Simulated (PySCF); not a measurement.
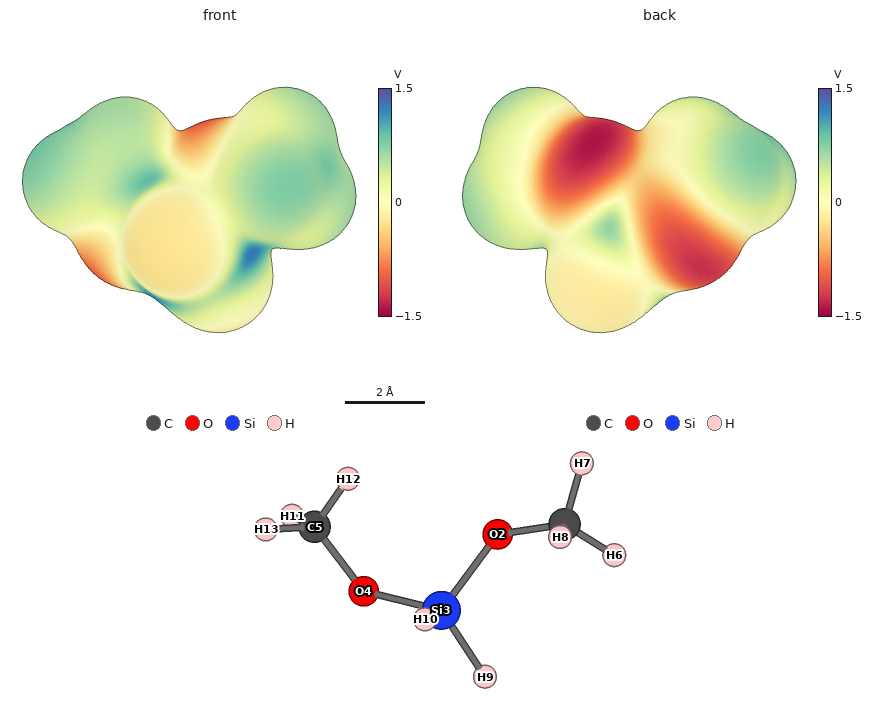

*C₂H₈O₂Si. The molecular electrostatic potential painted on the density surface at 0.002 e/bohr³, seen from the front and from behind; red is negative and blue positive. The bare structure is drawn below in the same view.*

Geometry: GFN2-xTB, MD frame at 250 fs, 300 K.

These are results of PBE0/pcSseg-1, SCF density, gas phase, non-relativistic (PySCF 2.14.0), not measurements.

```yaml
atoms:
  - { symbol: C, position_ang: [1.9206, -0.0234, 0.1239] }
  - { symbol: O, position_ang: [0.5725, 0.3291, -0.0729] }
  - { symbol: Si, position_ang: [-0.5326, -0.5922, -0.8436] }
  - { symbol: O, position_ang: [-1.9737, -0.0081, -0.5648] }
  - { symbol: C, position_ang: [-2.5910, 0.4363, 0.6113] }
  - { symbol: H, position_ang: [2.5165, 0.1844, -0.7792] }
  - { symbol: H, position_ang: [2.3359, 0.6837, 0.8532] }
  - { symbol: H, position_ang: [2.1378, -1.0472, 0.5059] }
  - { symbol: H, position_ang: [-0.1744, -0.6245, -2.2873] }
  - { symbol: H, position_ang: [-0.4045, -1.8814, -0.1892] }
  - { symbol: H, position_ang: [-3.2167, 1.2671, 0.4018] }
  - { symbol: H, position_ang: [-1.8010, 0.6598, 1.3226] }
  - { symbol: H, position_ang: [-3.1918, -0.2829, 1.1539] }
```

**Where is the surface potential most negative and most positive?**

The most negative region (about −1.4 V) lies over O2, the most positive (about +1.1 V) over Si3. O2 is a likely acceptor of a hydrogen bond.

The PBE0/pcSseg-1 NMR shielding run behind this (13 atoms in its input) took 22 s of wall time on one thread of Intel Xeon at 2.7 GHz, with a peak memory of 0.65 GiB. The host was shared, so the time is rough.
